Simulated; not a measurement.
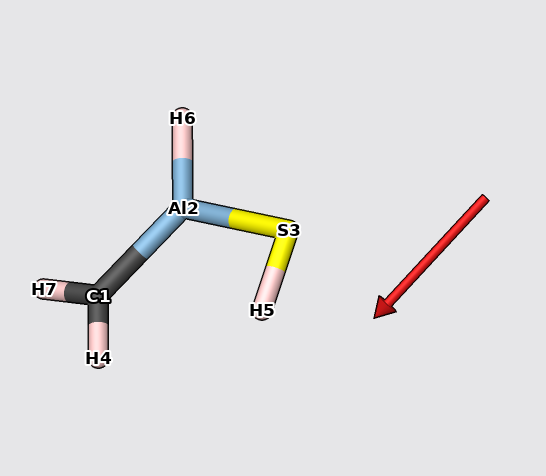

The arrow beside the molecule shows the direction of the dipole moment, from the negative to the positive end (its length means nothing). State: neutral, doublet. Computed geometry: PBE-D4/def2-SVP optimisation. No frequency run is at hand to confirm it as a minimum. Level of theory: UKS PBE-D4/def2-SVP.

Estimate the dipole moment.

Answer. 1.94 D; it points from the side of S3, H6 to the side of H4, H7 (the outermost atoms at the two ends).

The run behind this (7 atoms in its input) took 32 s of wall time on 2 threads of Intel Xeon Platinum 8488C. The host was shared with other jobs. The program was a development build.
